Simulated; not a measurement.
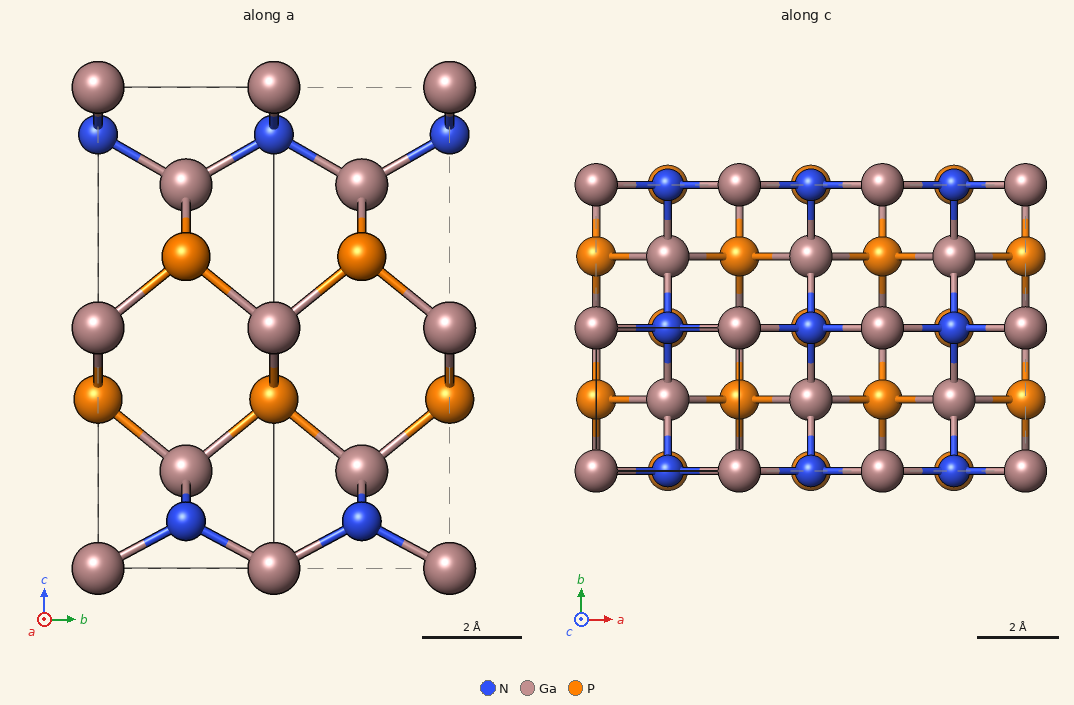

An orthographic ball-and-stick view of the structure, along the a axis and along the c axis. The conventional unit cell (solid box) is repeated to 3×2×1 cells.

Ga₂PN, space group P-4m2 (No. 115), a = 3.55 Å, b = 3.55 Å, c = 9.72 Å, α = 90.00°, β = 90.00°, γ = 90.00°.

Electronic-structure method: difference of finished runs, DFT, PBE, plane waves, PAW. Parameters: a plane-wave cutoff of 420 eV.

Question: How large a gap does the method give, if there is one?

Answer: A semiconductor at this level, with a gap of 0.59 eV.

The structure comes from a structure type filled with these elements by a generator (whether the compound takes this form wasn't checked). Earlier steps of the study may have refined or changed the cell and positions. It went into a calculation with the program.
